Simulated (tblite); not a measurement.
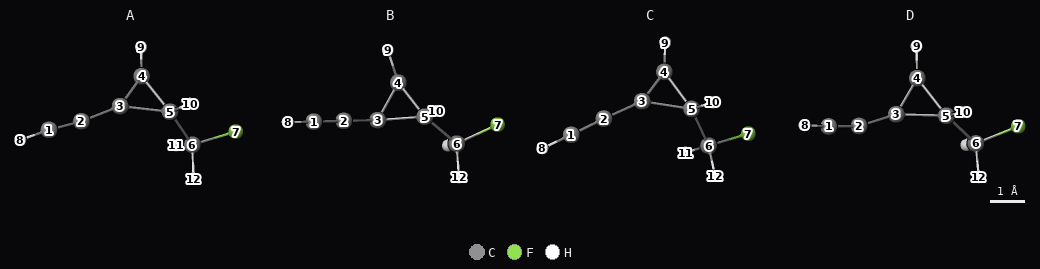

4 geometries from one relaxation of C₆H₅F, in shuffled order. A ball-and-stick model, seen at a tilt.

The calculation used GFN2-xTB geometry optimisation, gas phase (tblite 0.8.0). 

### Order the frames from highest to lowest energy.

B, D, A, C. They are steps 0, 12, 28, 84, at +34.1 kcal/mol, +8.50 kcal/mol, +1.84 kcal/mol relative to the last. The largest move after the best rigid fit is that of H8, 0.93 Å. By element the largest moves are H 0.93 Å, C 0.79 Å, F 0.69 Å. Near-neighbour distances that change, for instance: C3–C5 1.439 → 1.512 Å, C4–C5 1.427 → 1.497 Å, C3–C4 1.346 → 1.309 Å, C5–C6 1.490 → 1.510 Å. Bond angles that change, for instance: C2–C3–C4 123.1° → 153.4°, C3–C4–H9 122.9° → 150.3°, C2–C3–C5 128.7° → 143.0°. After 84 geometry steps the energy has fallen by 34.1 kcal/mol. The run took 0.58 s on 1 thread of Arm Neoverse N1 (shared host).
